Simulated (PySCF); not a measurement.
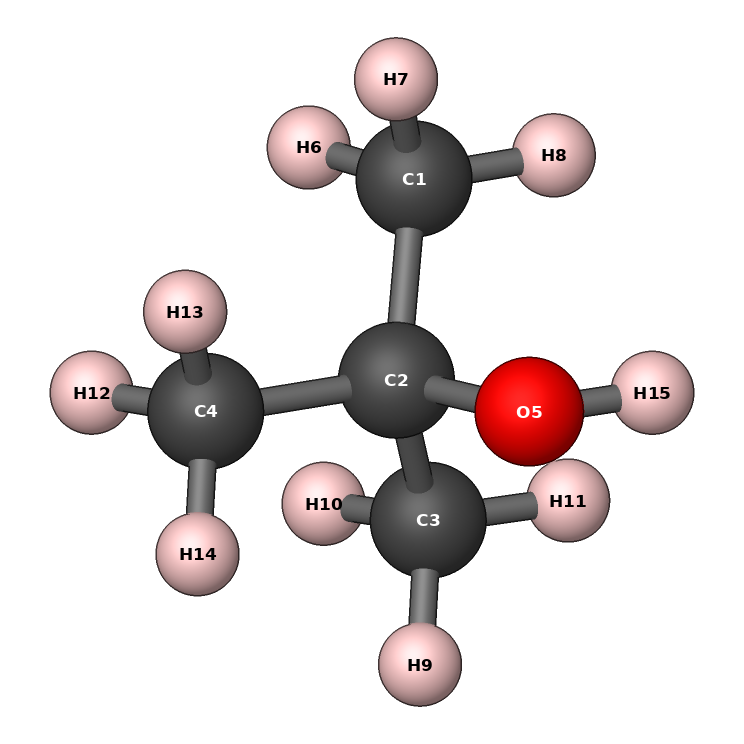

The computed structure is the end point of a PBE0-D3(BJ)/def2-SVP optimisation. No frequency run is at hand to confirm it as a minimum. Method: GIAO PBE0/pcSseg-1 NMR shielding, non-relativistic, gas phase (PySCF 2.14.0). Principal shieldings σ11 ≤ σ22 ≤ σ33, span Ω = σ33 − σ11, skew κ = 3(σiso − σ22)/Ω.

Give the shielding tensors of the O atoms.

| atom | σ11 | σ22 | σ33 | σiso | Ω | κ |
| --- | --- | --- | --- | --- | --- | --- |
| O5 | 202.4 | 229.7 | 278.2 | 236.8 | 75.8 | 0.28 |

Shieldings and span in ppm.

The PBE0/pcSseg-1 NMR shielding run behind this (15 atoms in its input) took 10 s (wall time) on one thread (processor not recorded).
